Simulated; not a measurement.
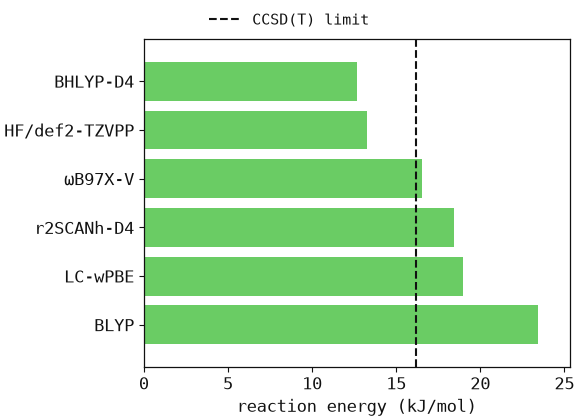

Electronic reaction energy of C₂H₇NSi (CN(C)[SiH]) [singlet] + Si₂NH₇ ([SiH3]N[SiH3]) → Si₃NH₇ ([SiH]N([SiH3])[SiH3]) [singlet] + C₂H₇N (CNC) (SMILES in brackets) at several levels (functionals in def2-TZVPP unless a basis is named), isolated molecules at PBE0-D4 triple-zeta geometries, minima by their frequencies, no zero-point or thermal terms. The line is frozen-core CCSD(T) at the basis limit (MP2 extrapolated from triple and quadruple zeta, plus CCSD(T) less MP2 in a smaller set). No dispersion term is added to LC-wPBE and BLYP.

What range do the values span, the line included?

From 12.6 kJ/mol (BHLYP-D4) to 23.4 kJ/mol (BLYP).

Give the values.

```tsv
level	kJ/mol	less CCSD(T) limit
BHLYP-D4	12.6	−3.6
HF/def2-TZVPP	13.3	−2.9
ωB97X-V	16.5	0.3
r2SCANh-D4	18.4	2.2
LC-wPBE	19.0	2.8
BLYP	23.4	7.2
CCSD(T) limit	16.2	0.0
```
